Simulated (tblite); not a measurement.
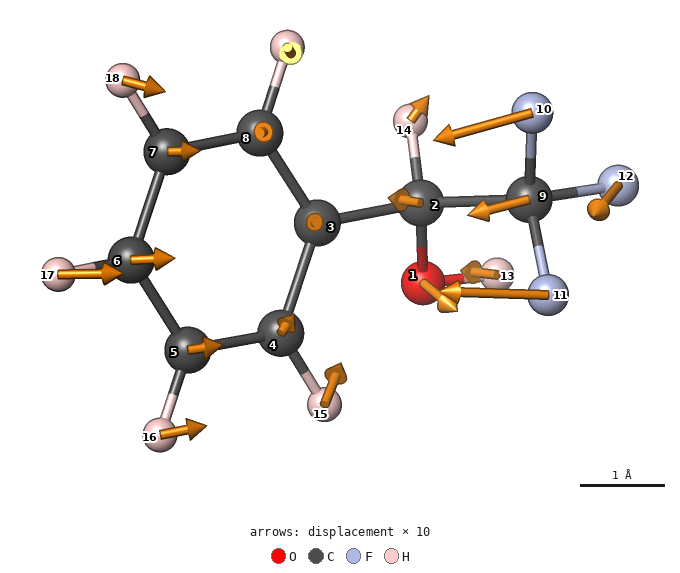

A relaxation of C8H7F3O. The starting structure is drawn; orange arrows show the displacements, magnified 10 times. The two geometries are superimposed by the best rigid fit.

The picture is a ball-and-stick view, seen at a tilt.

Level of theory: GFN2-xTB geometry optimisation, gas phase in tblite 0.8.0. 

### Describe the change and its energy.

An F atom moves most after the best rigid fit: 0.14 Å. Largest moves by element: F 0.14 Å, H 0.08 Å, C 0.08 Å, O 0.08 Å. Some distances before and after: C–O 1.430 → 1.397 Å, C–C 1.413 → 1.387 Å, H–O 0.987 → 0.965 Å, C–F 1.368 → 1.350 Å. Bond angles that change, for instance: O–C–H 105.5° → 111.6°, C–O–H 105.9° → 110.1°, O–C–C 113.7° → 110.0°. After 44 geometry steps the energy has fallen by 0.167 eV.

The GFN2-xTB geometry optimisation behind this (19 atoms in its input) needed 0.33 s on 2 threads of Intel Xeon Platinum 8375C, with a peak memory of 0.18 GiB. The host was shared, so the time is rough.
